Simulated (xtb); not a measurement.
# GaHClF (SMILES [F][GaH][Cl]), step by step, part 2 of 2

xtb 6.7.1.

### 3 Vibrational wavenumbers at GFN2-xTB (GBSA toluene) (run 2)

The input, input.inp:

```
$scc
   maxiterations=30
$end
```

The input, struc.xyz:

```xyz
4

F     -1.62332700     1.99775900    -0.00000700
Ga    -1.31402500     0.25341000    -0.00003900
Cl    -3.02067100    -0.92318700     0.00001600
H      0.19587700     0.05448300     0.00001700
```

Launch:

```sh
$ xtb struc.xyz --cma -c 0 --uhf 0 --input input.inp --gbsa toluene --hess | tee struc.out
```

Output:

```text
* xtb version 6.7.1
   ID    Z sym.   atoms
    1    9 F      1
    2   31 Ga     2
    3   17 Cl     3
    4    1 H      4

           -------------------------------------------------
          |                Calculation Setup                |
           -------------------------------------------------

          program call               : xtb struc.xyz --cma -c 0 --uhf 0 --input input.inp --gbsa toluene --hess
          coordinate file            : struc.xyz
          omp threads                :                     1

           -------------------------------------------------
          |                 G F N 2 - x T B                 |
           -------------------------------------------------

      * Hamiltonian:
        H0-scaling (s, p, d)           1.850000    2.230000    2.230000
        zeta-weighting                 0.500000
      * Dispersion:
        s8                             2.700000
        a1                             0.520000
        a2                             5.000000
        s9                             5.000000
      * Repulsion:
        kExp                           1.500000    1.000000
        rExp                           1.000000
      * Coulomb:
        alpha                          2.000000
        third order                    shell-resolved
        anisotropic                    true
        a3                             3.000000
        a5                             4.000000
        cn-shift                       1.200000
        cn-exp                         4.000000
        max-rad                        5.000000

      * Solvation model:               GBSA
        Solvent                        toluene
        Parameter file                 internal GFN2-xTB/GBSA
        Dielectric constant                7.0000E+00
        Reference state                gsolv [1 M gas/solution]
        Free energy shift                  4.5239E-03 Eh       2.8388E+00 kcal/mol
        Temperature                        2.9815E+02 K
        Density                            8.6700E-01 kg/L
        Solvent mass                       9.2140E+01 g/mol
        Interaction kernel             Still
        Born radius scaling (c1)           1.5686E+00
        Born radii integrator          GBOBC
        Born offset                        0.0000E+00 a0       0.0000E+00 AA
        H-bond correction              false
        Ion screening                  false
        Surface tension                    1.0000E-05 Eh       1.5569E+01 dyn/cm
        Grid points                               230 per atom

          ...................................................
          :                      SETUP                      :
          :.................................................:
          :  # basis functions                  25          :
          :  # atomic orbitals                  23          :
          :  # shells                            9          :
          :  # electrons                        18          :
          :  max. iterations                    30          :
          :  Hamiltonian                  GFN2-xTB          :
          :  restarted?                      false          :
          :  GBSA solvation                   true          :
          :  PC potential                    false          :
          :  electronic temp.          300.0000000     K    :
          :  accuracy                    1.0000000          :
          :  -> integral cutoff          0.2500000E+02      :
          :  -> integral neglect         0.1000000E-07      :
          :  -> SCF convergence          0.1000000E-05 Eh   :
          :  -> wf. convergence          0.1000000E-03 e    :
          :  Broyden damping             0.4000000          :
          :  net charge                          0          :
          :  unpaired electrons                  0          :
          ...................................................

 iter      E             dE          RMSdq      gap      omega  full diag
   1    -11.1074445 -0.111074E+02  0.259E+01    5.33       0.0  T
   2    -11.1316636 -0.242191E-01  0.151E+01    4.84       1.0  T
   3    -11.1319066 -0.243004E-03  0.213E+00    4.87       1.0  T
   4    -11.1320065 -0.998906E-04  0.442E-01    4.89       1.0  T
   5    -11.1320123 -0.583530E-05  0.166E-01    4.88       1.0  T
   6    -11.1320168 -0.447626E-05  0.478E-02    4.89       1.0  T
   7    -11.1320179 -0.110574E-05  0.382E-02    4.89       1.3  T
   8    -11.1320194 -0.150969E-05  0.113E-02    4.89       4.4  T
   9    -11.1320195 -0.795738E-07  0.474E-03    4.89      10.5  T
  10    -11.1320195 -0.263381E-07  0.124E-03    4.89      40.2  T
  11    -11.1320195 -0.166047E-08  0.201E-04    4.89     248.4  T
  12    -11.1320195 -0.677502E-11  0.493E-05    4.89    1015.0  T

   *** convergence criteria satisfied after 12 iterations ***

         #    Occupation            Energy/Eh            Energy/eV
      -------------------------------------------------------------
         1        2.0000           -1.0801394             -29.3921
       ...           ...                  ...                  ...
         3        2.0000           -0.5961349             -16.2217
         4        2.0000           -0.5050005             -13.7418
         5        2.0000           -0.5023766             -13.6704
         6        2.0000           -0.4960275             -13.4976
         7        2.0000           -0.4719622             -12.8427
         8        2.0000           -0.4701909             -12.7945
         9        2.0000           -0.4668241             -12.7029 (HOMO)
        10                         -0.2871693              -7.8143 (LUMO)
        11                         -0.1833323              -4.9887
        12                         -0.0894235              -2.4333
        13                         -0.0385783              -1.0498
        14                         -0.0186033              -0.5062
       ...                                ...                  ...
        23                          1.2246619              33.3247
      -------------------------------------------------------------
                  HL-Gap            0.1796548 Eh            4.8887 eV
             Fermi-level           -0.3769967 Eh          -10.2586 eV

 SCC (total)                   0 d,  0 h,  0 min,  0.002 sec
 SCC setup                      ...        0 min,  0.000 sec (  5.373%)
 Dispersion                     ...        0 min,  0.000 sec (  0.953%)
 classical contributions        ...        0 min,  0.000 sec (  0.415%)
 integral evaluation            ...        0 min,  0.000 sec ( 20.590%)
 iterations                     ...        0 min,  0.001 sec ( 45.698%)
 molecular gradient             ...        0 min,  0.001 sec ( 24.964%)
 printout                       ...        0 min,  0.000 sec (  1.761%)

         :::::::::::::::::::::::::::::::::::::::::::::::::::::
         ::                     SUMMARY                     ::
         :::::::::::::::::::::::::::::::::::::::::::::::::::::
         :: total energy             -11.119348370657 Eh    ::
         :: total w/o Gsasa/hb       -11.115730217499 Eh    ::
         :: gradient norm              0.000131246486 Eh/a0 ::
         :: HOMO-LUMO gap              4.888655567175 eV    ::
         ::.................................................::
         :: SCC energy               -11.132019339910 Eh    ::
         :: -> isotropic ES            0.039894483544 Eh    ::
         :: -> anisotropic ES          0.000061585930 Eh    ::
         :: -> anisotropic XC         -0.000817663629 Eh    ::
         :: -> dispersion             -0.001625158942 Eh    ::
         :: -> Gsolv                  -0.007631752100 Eh    ::
         ::    -> Gelec               -0.004013598943 Eh    ::
         ::    -> Gsasa               -0.008142033029 Eh    ::
         ::    -> Ghb                  0.000000000000 Eh    ::
         ::    -> Gshift               0.004523879872 Eh    ::
         :: repulsion energy           0.012670969253 Eh    ::
         :: add. restraining           0.000000000000 Eh    ::
         :: total charge              -0.000000000000 e     ::
         :::::::::::::::::::::::::::::::::::::::::::::::::::::

           -------------------------------------------------
          |                Numerical Hessian                |
           -------------------------------------------------
step length          :   0.00500
SCC accuracy         :   0.30000
Hessian scale factor :   1.00000
frozen atoms in %    :   0.00000    0
RMS gradient         :   0.00013
estimated CPU  time      0.00 min

writing file <hessian>.

 projected vibrational frequencies (cm⁻¹)
eigval :       -0.00    -0.00     0.00     0.00     0.00     0.00
eigval :      121.28   351.32   379.78   426.38   489.75  1787.70
           -------------------------------------------------
          |                Property Printout                |
           -------------------------------------------------

    * Orbital Energies and Occupations

         #    Occupation            Energy/Eh            Energy/eV
      -------------------------------------------------------------
         1        2.0000           -1.0801394             -29.3921
         2        2.0000           -0.8077959             -21.9812
         3        2.0000           -0.5961349             -16.2217
         4        2.0000           -0.5050005             -13.7418
         5        2.0000           -0.5023766             -13.6704
         6        2.0000           -0.4960275             -13.4976
         7        2.0000           -0.4719623             -12.8427
         8        2.0000           -0.4701909             -12.7945
         9        2.0000           -0.4668242             -12.7029 (HOMO)
        10                         -0.2871693              -7.8143 (LUMO)
        11                         -0.1833322              -4.9887
        12                         -0.0894235              -2.4333
        13                         -0.0385783              -1.0498
        14                         -0.0186034              -0.5062
        15                         -0.0091612              -0.2493
        16                         -0.0075147              -0.2045
        17                         -0.0024298              -0.0661
        18                         -0.0004008              -0.0109
        19                          0.0414293               1.1273
        20                          0.0579461               1.5768
       ...                                ...                  ...
        23                          1.2246619              33.3247
      -------------------------------------------------------------
                  HL-Gap            0.1796549 Eh            4.8887 eV
             Fermi-level           -0.3769968 Eh          -10.2586 eV

     #   Z          covCN         q      C6AA      α(0)
     1   9 F        0.692    -0.301    12.345     4.148
     2  31 Ga       2.397     0.193   213.829    32.793
     3  17 Cl       0.793    -0.002    99.136    15.231
     4   1 H        0.912     0.110     1.701     2.040

 Mol. C6AA /au·bohr⁶  :        829.770717
 Mol. C8AA /au·bohr⁸  :      55029.436668
 Mol. α(0) /au        :         54.212549

Wiberg/Mayer (AO) data.
largest (>0.10) Wiberg bond orders for each atom

 ---------------------------------------------------------------------------
     #   Z sym  total        # sym  WBO       # sym  WBO       # sym  WBO
 ---------------------------------------------------------------------------
     1   9 F    1.228 --     2 Ga   1.104
     2  31 Ga   3.245 --     3 Cl   1.395     1 F    1.104     4 H    0.745
     3  17 Cl   1.625 --     2 Ga   1.395     4 H    0.174
     4   1 H    0.988 --     2 Ga   0.745     3 Cl   0.174
 ---------------------------------------------------------------------------

Topologies differ in total number of bonds
Writing topology from bond orders to xtbtopo.mol

molecular dipole:
                 x           y           z       tot (Debye)
Molecule has the following symmetry elements: (sigma)
It seems to be the Cs point group
 q only:       -0.381       1.076      -0.000
   full:       -0.473       1.096      -0.000       3.035
molecular quadrupole (traceless):
                xx          xy          yy          xz          yz          zz
 q only:        1.155       4.251      -3.883      -0.000       0.000       2.729
  q+dip:        2.189       4.100      -4.942      -0.000       0.000       2.753
   full:       -0.607       3.437      -5.941      -0.000       0.000       6.549

           -------------------------------------------------
          |               Frequency Printout                |
           -------------------------------------------------
 projected vibrational frequencies (cm⁻¹)
eigval :       -0.00    -0.00     0.00     0.00     0.00     0.00
eigval :      121.28   351.32   379.78   426.38   489.75  1787.70
 reduced masses (amu)
   1: 49.13   2: 38.30   3: 33.63   4: 31.01   5: 50.74   6: 51.42   7: 34.30   8:  6.98
   9: 42.40  10: 30.86  11:  4.80  12:  1.98
 IR intensities (km·mol⁻¹)
   1:  0.57   2:  1.82   3:  1.02   4:  1.60   5:  0.53   6:  7.49   7: 19.83   8: 20.43
   9: 26.16  10:162.91  11: 59.61  12:224.17
 Raman intensities (Ä⁴*amu⁻¹)
   1:  0.00   2:  0.00   3:  0.00   4:  0.00   5:  0.00   6:  0.00   7:  0.00   8:  0.00
   9:  0.00  10:  0.00  11:  0.00  12:  0.00
 output can be read by thermo (or use thermo option).
 writing <g98.out> molden fake output.
 recommended (thermochemical) frequency scaling factor: 1.0
           -------------------------------------------------
          |             Thermodynamic Functions             |
           -------------------------------------------------

cs  symmetry found (for desy threshold:  0.10E+00) used in thermo

          ...................................................
          :                      SETUP                      :
          :.................................................:
          :  # frequencies                           6      :
          :  # imaginary freq.                       0      :
          :  linear?                             false      :
          :  only rotor calc.                    false      :
          :  symmetry                               cs      :
          :  rotational number                       1      :
          :  scaling factor                  1.0000000      :
          :  rotor cutoff                   50.0000000 cm⁻¹ :
          :  imag. cutoff                  -20.0000000 cm⁻¹ :
          :.................................................:

    mode    ω/cm⁻¹     T·S(HO)/kcal·mol⁻¹    T·S(FR)/kcal·mol⁻¹   T·S(vib)
   ------------------------------------------------------------------------
       1    121.28    -0.91828 ( 97.19%)    -0.79372 (  2.81%)    -0.91479
   ------------------------------------------------------------------------

   temp. (K)  partition function   enthalpy   heat capacity  entropy
                                   cal/mol     cal/K/mol   cal/K/mol   J/K/mol
 298.15  VIB   4.17                 1193.490      7.703      6.827
         ROT  0.703E+05              888.752      2.981     25.158
         INT  0.293E+06             2082.242     10.684     31.986
         TR   0.136E+28             1481.254      4.968     40.369
         TOT                        3563.4959    15.6518    72.3550   302.7335

       T/K    H(0)-H(T)+PV         H(T)/Eh          T*S/Eh         G(T)/Eh
   ------------------------------------------------------------------------
    298.15    0.567879E-02    0.137805E-01    0.343782E-01   -0.205978E-01
   ------------------------------------------------------------------------

         :::::::::::::::::::::::::::::::::::::::::::::::::::::
         ::                  THERMODYNAMIC                  ::
         :::::::::::::::::::::::::::::::::::::::::::::::::::::
         :: total free energy         -11.139946126480 Eh   ::
         ::.................................................::
         :: total energy              -11.119348369850 Eh   ::
         :: zero point energy           0.008101663330 Eh   ::
         :: G(RRHO) w/o ZPVE           -0.028699419960 Eh   ::
         :: G(RRHO) contrib.           -0.020597756630 Eh   ::
         :::::::::::::::::::::::::::::::::::::::::::::::::::::

           -------------------------------------------------
          | TOTAL ENERGY              -11.119348369850 Eh   |
          | TOTAL ENTHALPY            -11.105567914393 Eh   |
          | TOTAL FREE ENERGY         -11.139946126480 Eh   |
          | GRADIENT NORM               0.000131172712 Eh/α |
          | HOMO-LUMO GAP               4.888658043200 eV   |
           -------------------------------------------------

------------------------------------------------------------------------
------------------------------------------------------------------------
 total:
 * wall-time:     0 d,  0 h,  0 min,  0.044 sec
 *  cpu-time:     0 d,  0 h,  0 min,  0.044 sec
 * ratio c/w:     0.999 speedup
 SCF:
 * wall-time:     0 d,  0 h,  0 min,  0.002 sec
 *  cpu-time:     0 d,  0 h,  0 min,  0.002 sec
 * ratio c/w:     0.999 speedup
 analytical hessian:
 * wall-time:     0 d,  0 h,  0 min,  0.035 sec
 *  cpu-time:     0 d,  0 h,  0 min,  0.035 sec
 * ratio c/w:     1.000 speedup
```

Standard error:

```text
normal termination of xtb
```

Wall time 0.066 s (1 thread of Intel Xeon 6975P-C (Granite Rapids), shared host).

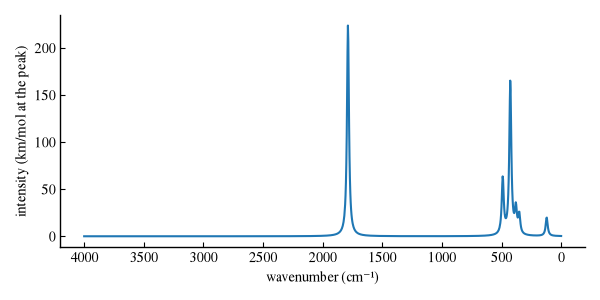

Harmonic infrared spectrum, unscaled, lines broadened by 10 cm⁻¹.

### 4 What came out

The summary covers parts 1 to 2.

| quantity | value |
| --- | --- |
| run 1, GFN2-xTB: total energy at the end | -11.11935 Eh |
| run 1, GFN2-xTB: dipole moment | 3.04 D |
| run 1, GFN2-xTB: HOMO energy | -12.70 eV |
| run 1, GFN2-xTB: LUMO energy | -7.81 eV |
| run 1, GFN2-xTB: HOMO–LUMO gap | 4.89 eV |
| run 1, GFN2-xTB: dispersion energy | -4.27 kJ/mol |
| run 1, GFN2-xTB: solvent term in the energy | -20.0 kJ/mol |
| run 1, GFN2-xTB: mean polarisability (D4 model) | 54.2 bohr³ |
| run 2, GFN2-xTB: lowest harmonic wavenumber | 121 cm⁻¹ |
| run 2, GFN2-xTB: highest harmonic wavenumber | 1788 cm⁻¹ |
| run 2, GFN2-xTB: zero-point energy | 21.3 kJ/mol |

In words: The optimisation (run 1, GFN2-xTB) took 9 steps and changed the energy by -0.056 eV. Mulliken charges (run 1, GFN2-xTB) run from -0.30 on F1 to +0.19 on Ga2. All 6 modes (run 2, GFN2-xTB) are real, so the shape is a minimum at this level. Mulliken charges (run 2, GFN2-xTB) run from -0.30 on F1 to +0.19 on Ga2.
